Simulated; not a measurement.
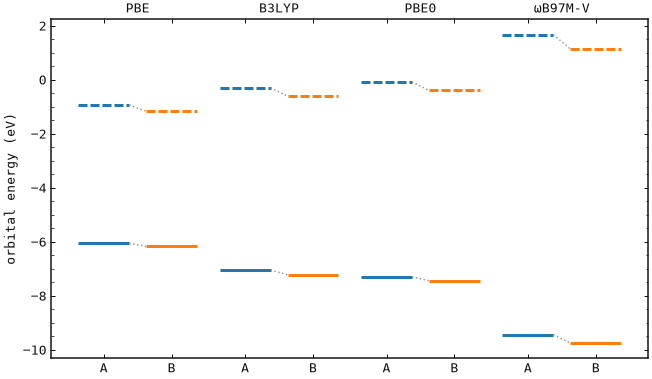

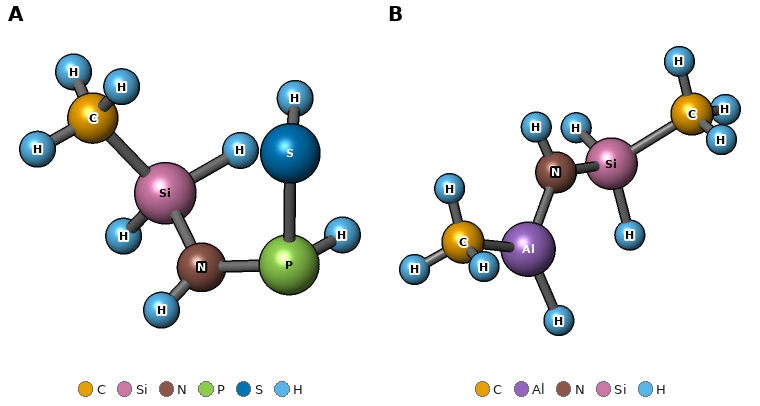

One change: A, CH₈NPSSi (SMILES C[SiH2]NPS), becomes B, C₂H₁₀AlNSi (SMILES [CH3][AlH][NH][SiH2]C). PH₂S (bound through P) on N is replaced by CH₄Al (bound through Al). HOMO (solid) and LUMO (dashed) computed in def2-TZVPP at PBE0-D4/def2-TZVP geometries, both minima by their frequencies, gas phase. Empty levels above zero depend strongly on the basis.

Question: What does the change do to HOMO and LUMO?

Answer: PBE: the HOMO falls by 0.11 eV, the LUMO falls by 0.23 eV, and the separation goes from 5.12 to 5.00 eV. B3LYP: the HOMO falls by 0.18 eV, the LUMO falls by 0.31 eV, and the separation goes from 6.74 to 6.61 eV. PBE0: the HOMO falls by 0.14 eV, the LUMO falls by 0.32 eV, and the separation goes from 7.22 to 7.04 eV. ωB97M-V: the HOMO falls by 0.30 eV, the LUMO falls by 0.53 eV, and the separation goes from 11.11 to 10.88 eV.

Question: Do the functionals agree on the effect?

Answer: They agree on the direction for both levels; the HOMO shift lies between −0.30 and −0.11 eV and the LUMO shift between −0.53 and −0.23 eV, while the separations themselves differ by up to 6.0 eV between functionals.

Known limits of this run: one conformer of each flexible molecule.
